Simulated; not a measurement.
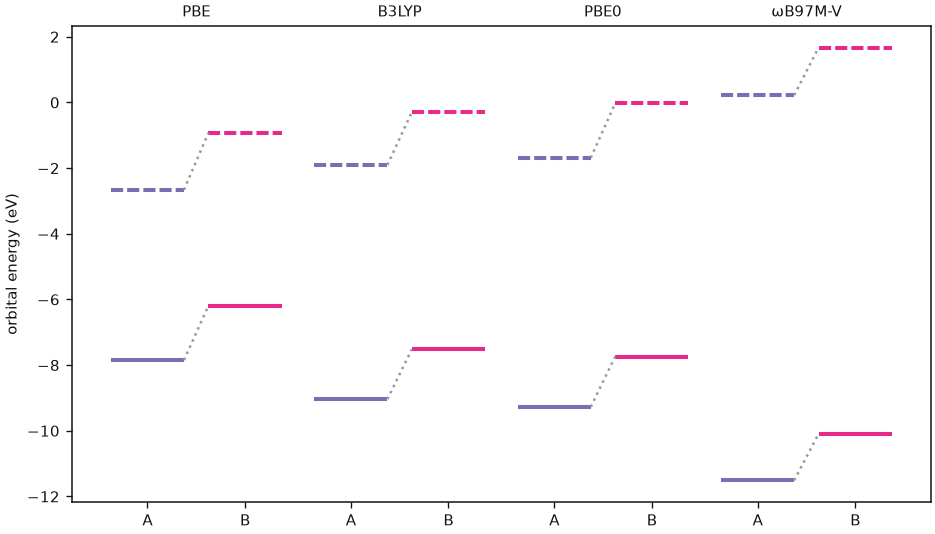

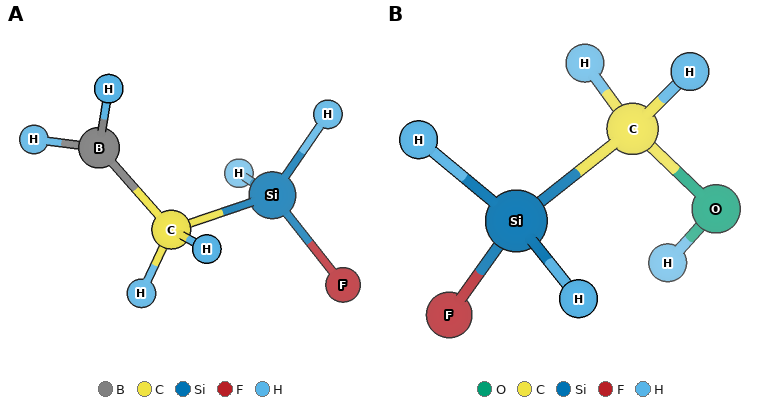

One change: A, CH₆BFSi (SMILES BC[SiH2]F), becomes B, CH₅FOSi (SMILES OC[SiH2]F). BH₂ on C is replaced by OH. HOMO (solid) and LUMO (dashed) computed in def2-TZVPP at PBE0-D4/def2-TZVP geometries, both minima by their frequencies, gas phase. Empty levels above zero depend strongly on the basis.

Question: What does the change do to HOMO and LUMO?

Answer: PBE: the HOMO rises by 1.66 eV, the LUMO rises by 1.73 eV, and the separation goes from 5.19 to 5.26 eV. B3LYP: the HOMO rises by 1.52 eV, the LUMO rises by 1.61 eV, and the separation goes from 7.13 to 7.22 eV. PBE0: the HOMO rises by 1.53 eV, the LUMO rises by 1.66 eV, and the separation goes from 7.58 to 7.71 eV. ωB97M-V: the HOMO rises by 1.42 eV, the LUMO rises by 1.45 eV, and the separation goes from 11.73 to 11.76 eV.

Question: Do the functionals agree on the effect?

Answer: They agree on the direction for both levels; the HOMO shift lies between 1.42 and 1.66 eV and the LUMO shift between 1.45 and 1.73 eV, while the separations themselves differ by up to 6.5 eV between functionals.

Caveats: one conformer of each flexible molecule.
